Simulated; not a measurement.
# Screening of a field by five layers of AlAs(110)

Five layers of AlAs(110) in a weak electric field along the normal (PBEsol in the unnamed code), with the atoms held in place. The curve is the change of the local field over that of the applied one, averaged over planes and then over 2.0 Å along z; ticks mark the 7 atomic layers.

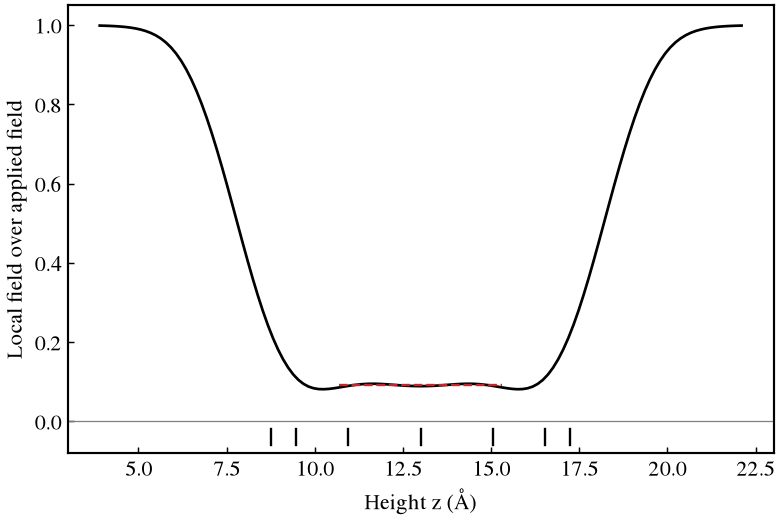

At the edges of the plot the field comes close to the applied one. In the middle it averages 0.09 of the applied field (dashed), whose inverse, about 11, is a rough figure for the permittivity of the interior across the layers, from the electrons alone since the atoms are held.

Values given without a source come from calculations.

Measured cost of this study's runs, whether or not they are used above (unnamed code, SCF, PBEsol, AlAs, 10 atoms, k-mesh 8×6×1, cutoff 420 eV): 2 runs, 6.4 to 6.5 s each, on 16 threads of Arm Neoverse V2, shared host.
